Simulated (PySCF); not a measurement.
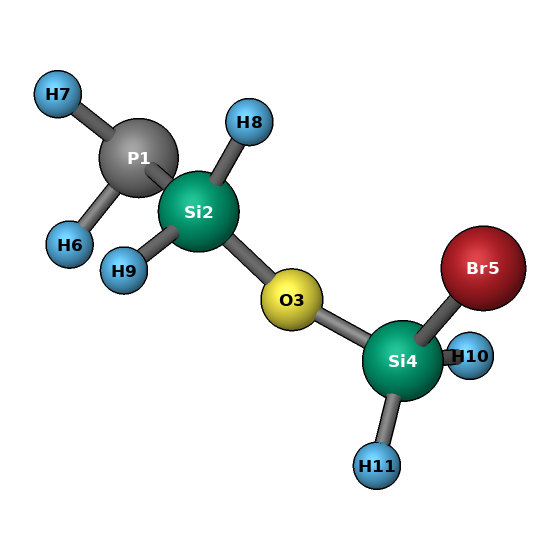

The questions are on isotropic NMR shieldings of the H atoms. Geometry: an image of a reaction path computed with GFN2-xTB, not a minimum. Level of theory: GIAO PBE0/pcSseg-1 NMR shielding, non-relativistic, gas phase (PySCF 2.14.0).

Which H atom is the most shielded (lowest chemical shift)?

H7 (30.90 ppm).

Which H atom is the least shielded (highest chemical shift)?

H9 (25.85 ppm).

How wide is the range of H shifts?

5.05 ppm.

List the isotropic NMR shieldings of the H atoms.

```tsv
atom	σ (ppm)
H6	30.21
H7	30.90
H8	26.07
H9	25.85
H10	25.96
H11	25.92
```

Timing: the PBE0/pcSseg-1 NMR shielding run behind this (11 atoms in its input) took 35 s (wall time) on one thread of AMD EPYC, with a peak memory of 0.81 GiB. The host was shared with other jobs, which can slow a run.
